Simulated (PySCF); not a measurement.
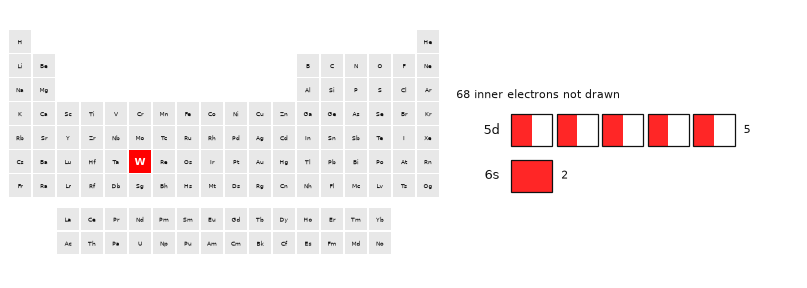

**Figure 1.** Left, the place of tungsten in the periodic table; right, the outer shells of the nominal configuration: a box for each of the 2l + 1 orbitals, shaded by the share of the shell that is filled, with the electron count at the right.

**Atomic calculation for W⁻**

System: W⁻, configuration 1s2 2s2 2p6 3s2 3p6 3d10 4s2 4p6 4d10 4f14 5s2 5p6 5d5 6s2, multiplicity 6.
Method: unrestricted PBE0, aug-cc-pVDZ-PP with ECP60, scalar-relativistic core potential (PySCF).

## The input
```python
from pyscf import gto, scf, dft, mp, cc
mol = gto.M(atom="W 0 0 0", charge=-1, spin=5, symmetry="D2h",
            basis="aug-cc-pVDZ-PP",
            ecp="aug-cc-pVDZ-PP")
mf = dft.UKS(mol, xc="PBE0")
mf.irrep_nelec = {'Ag': (4, 2), 'B1g': (1, 0), 'B2g': (1, 0), 'B3g': (1, 0), 'B1u': (1, 1), 'B2u': (1, 1), 'B3u': (1, 1)}
mf.kernel()
```

The script is an equivalent of what the driver set up; the driver started from orbitals of its own, so the log can be shorter than this script's would be, and it computed the properties (radii, ⟨L²⟩, response) afterwards. It held the occupations shell by shell, which the script's counts by irreducible representation don't always enforce.

## Log (extracts)
```
damping factor = 0
level_shift factor = 0
DIIS = <class 'pyscf.scf.diis.CDIIS'>
diis_start_cycle = 1
diis_space = 10
diis_damp = 0
SCF conv_tol = 1e-09
SCF conv_tol_grad = None
number electrons alpha = 10  beta = 5
XC functionals = PBE0
    C. Adamo and V. Barone.,  J. Chem. Phys. 110, 6158 (1999)
    M. Ernzerhof and G. E. Scuseria.,  J. Chem. Phys. 110, 5029 (1999)
cycle= 1 E= -67.3183382849738  delta_E= -0.0142  |g|= 0.0225  |ddm|= 0.876
cycle= 2 E= -67.32006354984  delta_E= -0.00173  |g|= 0.0264  |ddm|= 0.241
cycle= 3 E= -67.3206282966683  delta_E= -0.000565  |g|= 0.00535  |ddm|= 0.0907
cycle= 4 E= -67.3208555586523  delta_E= -0.000227  |g|= 0.000623  |ddm|= 0.118
cycle= 5 E= -67.3208585012357  delta_E= -2.94e-06  |g|= 0.000192  |ddm|= 0.0123
cycle= 6 E= -67.3208585594204  delta_E= -5.82e-08  |g|= 2.91e-05  |ddm|= 0.00108
cycle= 7 E= -67.3208585605087  delta_E= -1.09e-09  |g|= 2.58e-06  |ddm|= 0.000101
cycle= 8 E= -67.3208585605198  delta_E= -1.11e-11  |g|= 2.03e-07  |ddm|= 1.78e-05
converged SCF energy = -67.3208585605198  <S^2> = 8.8415009  2S+1 = 6.0304232
```

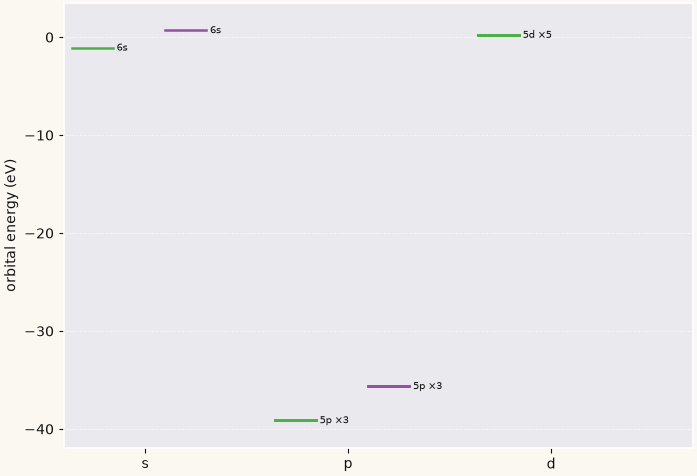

**Figure 2.** Orbital energies of the mean field, from the top down to −39.1 eV, by angular momentum, α spin at the left of each column and β at the right; ×n counts the orbitals under one label. The highest filled orbital is 6s β at 0.682 eV, the lowest empty one p α at 2.70 eV. A filled level above zero isn't a property of the atom (see the remarks).

## Key numbers

- outcome: converged; a filled orbital lies above zero
- total energy (valence electrons, under a core potential): −67.320859 hartree
- ⟨S²⟩: 8.842
- SCF iterations: 8
- hardware: 1 CPU thread, shared host
- CPU time: 1.1 s (integrals apart)

## Remarks

The highest filled orbital (6s, 0.682 eV) lies above zero. That is common for anions, where the functional's self-interaction leaves the outer electrons unbound; only the finite basis holds them, so such levels depend on it.
